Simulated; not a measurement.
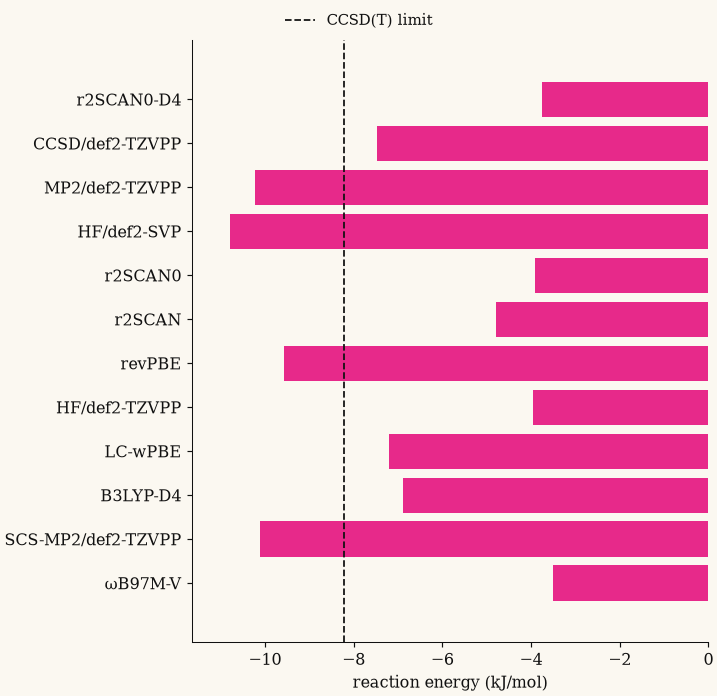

Electronic reaction energy of GaSiH₄OF ([F][GaH][O][SiH3]) + GeH₂O₂F₂ ([OH][Ge]([OH])([F])[F]) → GaSiH₄O₂F ([OH][Ga]([F])[O][SiH3]) + GeH₂OF₂ ([OH][GeH]([F])[F]) (SMILES in brackets) at several levels (functionals in def2-TZVPP unless a basis is named), isolated molecules at PBE0-D4 triple-zeta geometries, minima by their frequencies, no zero-point or thermal terms. The line is frozen-core CCSD(T) at the basis limit (MP2 extrapolated from triple and quadruple zeta, plus CCSD(T) less MP2 in a smaller set). No dispersion term is added to r2SCAN0, r2SCAN, revPBE and LC-wPBE. The distance of CCSD/def2-TZVPP, MP2/def2-TZVPP, HF/def2-SVP and SCS-MP2/def2-TZVPP to the limit includes basis error.

Q: What do zero-point energy and temperature add?

A: Zero-point change 2.8 kJ/mol; at 298.15 K and 1 bar the CCSD(T) limit plus thermal terms gives an enthalpy of reaction of −5.9 and a free energy of −7.5 kJ/mol (harmonic PBE0-D4 modes, ideal gas).

Q: What range do the values span, the line included?

A: From −10.8 kJ/mol (HF/def2-SVP) to −3.5 kJ/mol (ωB97M-V).

Note: no scalar relativity up to krypton; outer-core shells are correlated without core-valence functions, which makes the correlated values less sure; one conformer of each flexible molecule.
